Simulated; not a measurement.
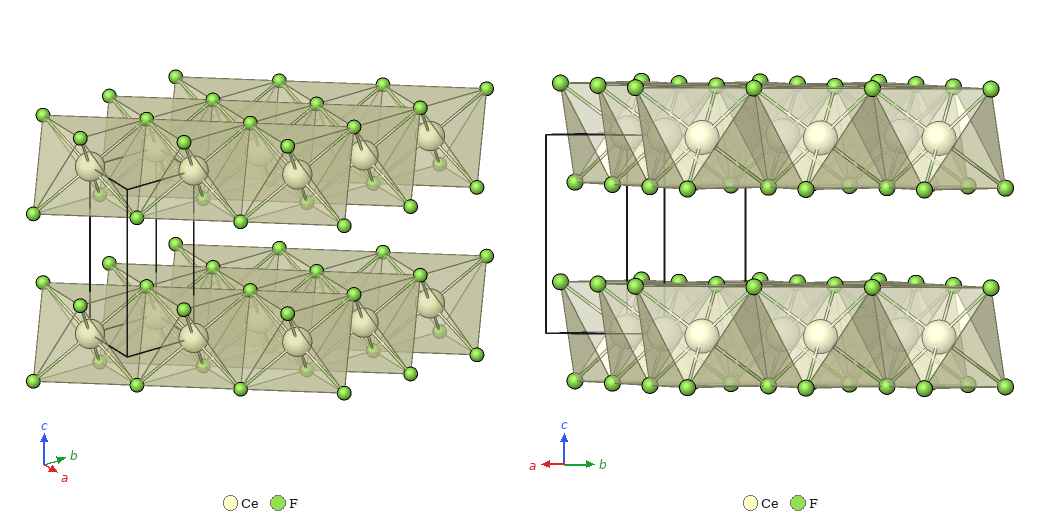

Polyhedra are drawn about Ce (bonds: Ce–F below 2.7 Å); other atoms are plain spheres. Two views of the same piece.

CeF₂ (space group P-3m1, No. 164): the geometry relaxed at fixed volume with the program, DFT PBEsol, scalar-relativistic, plane waves, PAW; the starting structure was generated, so it need not be a known form of this composition.

### What figure surrounds each Ce atom, and what does it share with the other drawn polyhedra?

Ce: CeF6 octahedron, sharing edges with six neighbours.

### How do these polyhedra hang together as a whole?

They form layers of edge-sharing octahedra parallel to (001).

### How far apart are the centres of linked polyhedra?

Centre to centre across a shared edge: 3.38 Å.

Cost: the PBEsol fixed-volume relaxation behind this (3 atoms in its input) took 13 s of wall time on 4 threads (processor not recorded). The program was a development build.
